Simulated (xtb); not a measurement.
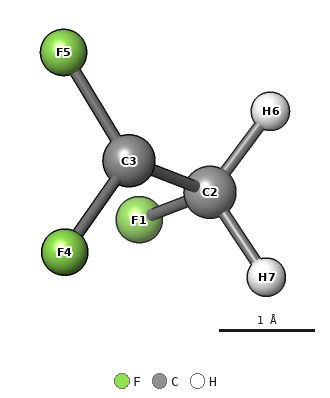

The input geometry (ball-and-stick view, seen at a tilt; atoms are numbered from 1 in the order of the input).

**C₂H₂F₃ (charge −1): geometry relaxation (part 1 of 3)**

- system: C₂H₂F₃, charge −1
- method: GFN1-xTB, ddCOSMO solvent benzene (xtb 6.7.1)

The geometry was optimised with GFN2-xTB.

### Input file (coord)
```
$coord
      0.463587612893     -2.112524834719      2.208919764336  f
     -0.204657339297      0.218527929052      1.185727554158  c
      0.112211937280      0.292472912308     -1.584724328111  c
     -1.515730427301     -0.924548506473     -3.071712021057  f
      2.420512398511      0.256889369382     -2.587091756396  f
      1.027103943257      1.616358343437      2.081665607104  h
     -2.187376886516      0.524323410539      1.680873593332  h
$end
```

### File detailed.inp
```
$chrg -1
$spin 0
$end
```

Machine: 1 thread of Arm Neoverse N1, 24 GiB of memory available, shared host.

Launch command:
```bash
xtb coord --cosmo benzene --opt normal --gfn 1 --input detailed.inp --parallel 1 | tee run.log
```

### What the program printed
```
* xtb version 6.7.1
   ID    Z sym.   atoms
    1    9 f      1, 4, 5
    2    6 c      2, 3
    3    1 h      6, 7

           -------------------------------------------------
          |                Calculation Setup                |
           -------------------------------------------------

          program call               : xtb coord --cosmo benzene --opt normal --gfn 1 --input detailed.inp --parallel 1
          coordinate file            : coord
          omp threads                :                     1

           -------------------------------------------------
          |                 G F N 1 - x T B                 |
           -------------------------------------------------

      * Hamiltonian:
        H0-scaling (s, p, d)           1.850000    2.250000    2.000000
        zeta-weighting                 0.000000
      * Dispersion:
        s8                             2.400000
        a1                             0.630000
        a2                             5.000000
        s9                             0.000000
      * Repulsion:
        kExp                           1.500000
        rExp                           1.000000
      * Coulomb:
        alpha                          2.000000
        third order                    atomic
        anisotropic                    false
      * Halogen bond correction:
        rad-scale                      1.300000
        damping                        0.440000

      * Solvation model:               COSMO
        Solvent                        benzene
        Parameter file                 internal GFN1-xTB/ALPB+COSMO
        Dielectric constant                7.0000E+00
        Reference state                gsolv [1 M gas/solution]
        Free energy shift                  0.0000E+00 Eh       0.0000E+00 kcal/mol
        Temperature                        2.9815E+02 K
        Density                            8.6700E-01 kg/L
        Solvent mass                       7.8110E+01 g/mol
        vdW Radii scaling                  1.0000E+00
        Surface tension                    1.0000E-05 Eh       1.5569E+01 dyn/cm
        Grid points                               230 per atom

          ...................................................
          :                      SETUP                      :
          :.................................................:
          :  # basis functions                  24          :
          :  # atomic orbitals                  24          :
          :  # shells                           14          :
          :  # electrons                        32          :
          :  # halogen bonds                     0          :
          :  max. iterations                   250          :
          :  Hamiltonian                  GFN1-xTB          :
          :  restarted?                      false          :
          :  GBSA solvation                   true          :
          :  PC potential                    false          :
          :  electronic temp.          300.0000000     K    :
          :  accuracy                    1.0000000          :
          :  -> integral cutoff          0.2500000E+02      :
          :  -> integral neglect         0.1000000E-07      :
          :  -> SCF convergence          0.1000000E-05 Eh   :
          :  -> wf. convergence          0.2000000E-04 e    :
          :  Broyden damping             0.4000000          :
          :  net charge                         -1          :
          :  unpaired electrons                  0          :
          ...................................................

 iter      E             dE          RMSdq      gap      omega  full diag
   1    -21.0303928 -0.210304E+02  0.764E+00    4.37       0.0  T
   2    -21.0450368 -0.146441E-01  0.459E+00    4.23       1.0  T
   3    -21.0444159  0.620907E-03  0.575E-01    4.32       1.0  T
   4    -21.0449566 -0.540715E-03  0.762E-02    4.37       1.0  T
   5    -21.0452257 -0.269076E-03  0.468E-02    4.32       1.0  T
   6    -21.0452257 -0.162138E-07  0.482E-03    4.33       7.8  T
   7    -21.0452477 -0.219831E-04  0.778E-04    4.33      48.6  T
   8    -21.0452488 -0.104113E-05  0.373E-05    4.33    1014.4  T
   9    -21.0452491 -0.313988E-06  0.145E-05    4.33    2598.9  T
  10    -21.0452491  0.991694E-09  0.495E-07    4.33   76399.8  T

   *** convergence criteria satisfied after 10 iterations ***

         #    Occupation            Energy/Eh            Energy/eV
      -------------------------------------------------------------
         1        2.0000           -0.7751976             -21.0942
       ...           ...                  ...                  ...
        10        2.0000           -0.4841872             -13.1754
        11        2.0000           -0.4659289             -12.6786
        12        2.0000           -0.4526266             -12.3166
        13        2.0000           -0.4414111             -12.0114
        14        2.0000           -0.4334581             -11.7950
        15        2.0000           -0.4090287             -11.1302
        16        2.0000           -0.2292068              -6.2370 (HOMO)
        17                         -0.0700763              -1.9069 (LUMO)
        18                         -0.0328749              -0.8946
        19                          0.0419475               1.1414
        20                          0.1270503               3.4572
        21                          0.1605593               4.3690
       ...                                ...                  ...
        24                          0.4030256              10.9669
      -------------------------------------------------------------
                  HL-Gap            0.1591305 Eh            4.3302 eV
             Fermi-level           -0.1496416 Eh           -4.0720 eV

 SCC (total)                   0 d,  0 h,  0 min,  0.063 sec
 SCC setup                      ...        0 min,  0.000 sec (  0.699%)
 Dispersion                     ...        0 min,  0.000 sec (  0.048%)
 classical contributions        ...        0 min,  0.000 sec (  0.012%)
 integral evaluation            ...        0 min,  0.001 sec (  1.821%)
 iterations                     ...        0 min,  0.053 sec ( 84.512%)
 molecular gradient             ...        0 min,  0.006 sec (  9.321%)
 printout                       ...        0 min,  0.002 sec (  3.560%)

         :::::::::::::::::::::::::::::::::::::::::::::::::::::
         ::                     SUMMARY                     ::
         :::::::::::::::::::::::::::::::::::::::::::::::::::::
         :: total energy             -20.972015894845 Eh    ::
         :: w/o Gsasa/hb/shift       -20.962144059784 Eh    ::
         :: gradient norm              0.197736748236 Eh/a0 ::
         :: HOMO-LUMO gap              4.330161845159 eV    ::
         ::.................................................::
         :: SCC energy               -21.045249070594 Eh    ::
         :: -> electrostatic           0.188286187839 Eh    ::
         :: -> Gsolv                  -0.100941899444 Eh    ::
         ::    -> Gelec               -0.091070064383 Eh    ::
         ::    -> Gsasa               -0.009871835060 Eh    ::
         ::    -> Ghb                  0.000000000000 Eh    ::
         ::    -> Gshift               0.000000000000 Eh    ::
         :: repulsion energy           0.074562554633 Eh    ::
         :: dispersion energy         -0.001329378883 Eh    ::
         :: halogen bond corr.         0.000000000000 Eh    ::
         :: add. restraining           0.000000000000 Eh    ::
         :: total charge              -1.000000000000 e     ::
         :::::::::::::::::::::::::::::::::::::::::::::::::::::

      -----------------------------------------------------------
     |                   =====================                   |
     |                        A N C O P T                        |
     |                   =====================                   |
     |               Approximate Normal Coordinate               |
     |                Rational Function Optimizer                |
      -----------------------------------------------------------

          ...................................................
          :                      SETUP                      :
          :.................................................:
          :   optimization level            normal          :
          :   max. optcycles                   200          :
          :   ANC micro-cycles                  20          :
          :   degrees of freedom                15          :
          :.................................................:
          :   RF solver                   davidson          :
          :   write xtbopt.log                true          :
          :   linear?                        false          :
          :   energy convergence         0.5000000E-05 Eh   :
          :   grad. convergence          0.1000000E-02 Eh/α :
          :   maximum RF displ.          1.0000000          :
          :   Hlow (freq-cutoff)         0.1000000E-01      :
          :   Hmax (freq-cutoff)         5.0000000          :
          :   S6 in model hess.         20.0000000          :
          ...................................................

generating ANC from exact Hessian ...
Using Lindh-Hessian (1995)
 Shifting diagonal of input Hessian by    0.0000000000000000
 Lowest  eigenvalues of input Hessian
    0.000000    0.000000    0.000000    0.000000    0.000000    0.000000
    0.021732    0.042307    0.049950    0.088511    0.120459    0.138068
    0.171210    0.184653    0.268360    0.464701    0.929024    1.145852
 Highest eigenvalues
    0.464701    0.929024    1.145852    1.361784    1.661067    1.737483

........................................................................
.............................. CYCLE    1 ..............................
........................................................................

 iter      E             dE          RMSdq      gap      omega  full diag
   1    -21.0452491 -0.210452E+02  0.197E-08    4.33       0.0  T
   2    -21.0452491  0.216499E-09  0.120E-08    4.33  100000.0  T
   3    -21.0452491  0.354241E-10  0.344E-09    4.33  100000.0  T
     SCC iter.                  ...        0 min,  0.009 sec
     gradient                   ...        0 min,  0.005 sec
 * total energy  :   -20.9720159 Eh     change        0.1514707E-08 Eh
   gradient norm :     0.1977363 Eh/α   predicted     0.0000000E+00 (-100.00%)
   displ. norm   :     0.4341991 α      lambda       -0.5731028E-01
   maximum displ.:     0.3119226 α      in ANC's #8, #2, #10, ...

........................................................................
.............................. CYCLE    2 ..............................
........................................................................

 iter      E             dE          RMSdq      gap      omega  full diag
   1    -21.0712340 -0.210712E+02  0.139E+00    5.93       0.0  T
   2    -21.0721339 -0.899864E-03  0.800E-01    5.93       1.0  T
   3    -21.0728538 -0.719945E-03  0.588E-02    5.89       1.0  T
   4    -21.0727606  0.932243E-04  0.683E-03    5.89       5.5  T
   5    -21.0726936  0.670107E-04  0.953E-04    5.89      39.7  T
   6    -21.0726855  0.807476E-05  0.201E-04    5.89     187.9  T
   7    -21.0726856 -0.110304E-06  0.329E-05    5.89    1147.2  T
   8    -21.0726853  0.342247E-06  0.233E-06    5.89   16201.7  T
     SCC iter.                  ...        0 min,  0.041 sec
     gradient                   ...        0 min,  0.006 sec
 * total energy  :   -21.0111360 Eh     change       -0.3912009E-01 Eh
   gradient norm :     0.0376397 Eh/α   predicted    -0.3405746E-01 ( -12.94%)
   displ. norm   :     0.2811823 α      lambda       -0.6244741E-02
   maximum displ.:     0.2535352 α      in ANC's #2, #8, #6, ...

........................................................................
.............................. CYCLE    3 ..............................
........................................................................

 iter      E             dE          RMSdq      gap      omega  full diag
   1    -21.0687345 -0.210687E+02  0.549E-01    6.38       0.0  T
   2    -21.0693576 -0.623108E-03  0.319E-01    6.33       1.0  T
   3    -21.0698519 -0.494364E-03  0.317E-02    6.30       1.2  T
   4    -21.0698116  0.403469E-04  0.781E-03    6.30       4.8  T
   5    -21.0697681  0.434734E-04  0.111E-03    6.31      34.0  T
   6    -21.0697577  0.104673E-04  0.218E-04    6.31     173.6  T
   7    -21.0697553  0.233137E-05  0.260E-06    6.31   14515.4  T
   8    -21.0697553  0.258689E-08  0.102E-06    6.31   37142.9  T
   9    -21.0697553  0.110946E-08  0.235E-07    6.31  100000.0  T
     SCC iter.                  ...        0 min,  0.040 sec
     gradient                   ...        0 min,  0.006 sec
 * total energy  :   -21.0122799 Eh     change       -0.1143909E-02 Eh
   gradient norm :     0.0287046 Eh/α   predicted    -0.3369235E-02 ( 194.54%)
   displ. norm   :     0.0932259 α      lambda       -0.1884161E-02
   maximum displ.:     0.0672465 α      in ANC's #2, #8, #6, ...

........................................................................
.............................. CYCLE    4 ..............................
........................................................................

 iter      E             dE          RMSdq      gap      omega  full diag
   1    -21.0734092 -0.210734E+02  0.236E-01    6.15       0.0  T
   2    -21.0732436  0.165620E-03  0.139E-01    6.18       1.0  T
   3    -21.0730710  0.172636E-03  0.118E-02    6.19       3.2  T
   4    -21.0730879 -0.169580E-04  0.366E-03    6.19      10.3  T
   5    -21.0731035 -0.155785E-04  0.383E-04    6.19      98.6  T
   6    -21.0731069 -0.338405E-05  0.796E-05    6.19     475.0  T
   7    -21.0731078 -0.912178E-06  0.742E-07    6.19   50934.0  T
   8    -21.0731078 -0.940869E-09  0.393E-07    6.19   96137.8  T
     SCC iter.                  ...        0 min,  0.038 sec
     gradient                   ...        0 min,  0.006 sec
 * total energy  :   -21.0132552 Eh     change       -0.9752983E-03 Eh
   gradient norm :     0.0074865 Eh/α   predicted    -0.9502658E-03 (  -2.57%)
   displ. norm   :     0.0277217 α      lambda       -0.8686143E-04
   maximum displ.:     0.0171384 α      in ANC's #2, #1, #9, ...

........................................................................
.............................. CYCLE    5 ..............................
........................................................................

 iter      E             dE          RMSdq      gap      omega  full diag
   1    -21.0734706 -0.210735E+02  0.141E-02    6.17       0.0  T
   2    -21.0734794 -0.881044E-05  0.818E-03    6.18       4.6  T
   3    -21.0734814 -0.197106E-05  0.245E-03    6.18      15.5  T
   4    -21.0734800  0.137342E-05  0.550E-04    6.18      68.7  T
   5    -21.0734799  0.119222E-06  0.282E-05    6.18    1338.8  T
   6    -21.0734800 -0.721696E-07  0.466E-06    6.18    8104.4  T
     SCC iter.                  ...        0 min,  0.027 sec
     gradient                   ...        0 min,  0.006 sec
 * total energy  :   -21.0133245 Eh     change       -0.6928427E-04 Eh
   gradient norm :     0.0057123 Eh/α   predicted    -0.4346314E-04 ( -37.27%)
   displ. norm   :     0.0404514 α      lambda       -0.1058124E-03
   maximum displ.:     0.0279314 α      in ANC's #2, #1, #9, ...

........................................................................
.............................. CYCLE    6 ..............................
........................................................................

 iter      E             dE          RMSdq      gap      omega  full diag
   1    -21.0738449 -0.210738E+02  0.197E-02    6.13       0.0  T
   2    -21.0738592 -0.143097E-04  0.910E-03    6.14       4.2  T
   3    -21.0738590  0.169284E-06  0.400E-03    6.15       9.4  T
   4    -21.0738560  0.304415E-05  0.119E-03    6.15      31.8  T
   5    -21.0738551  0.871081E-06  0.937E-05    6.15     403.3  T
   6    -21.0738553 -0.210533E-06  0.124E-05    6.15    3056.2  T
     SCC iter.                  ...        0 min,  0.030 sec
     gradient                   ...        0 min,  0.005 sec
 * total energy  :   -21.0133848 Eh     change       -0.6028875E-04 Eh
   gradient norm :     0.0027260 Eh/α   predicted    -0.5299235E-04 ( -12.10%)
   displ. norm   :     0.0070789 α      lambda       -0.1147129E-04
   maximum displ.:     0.0032520 α      in ANC's #1, #13, #3, ...

........................................................................
.............................. CYCLE    7 ..............................
........................................................................
```

Cost: the xtb run behind this (7 atoms in its input) needed 0.49 s of wall time on one thread of Arm Neoverse N1. The machine was shared with other jobs, which can slow a run.
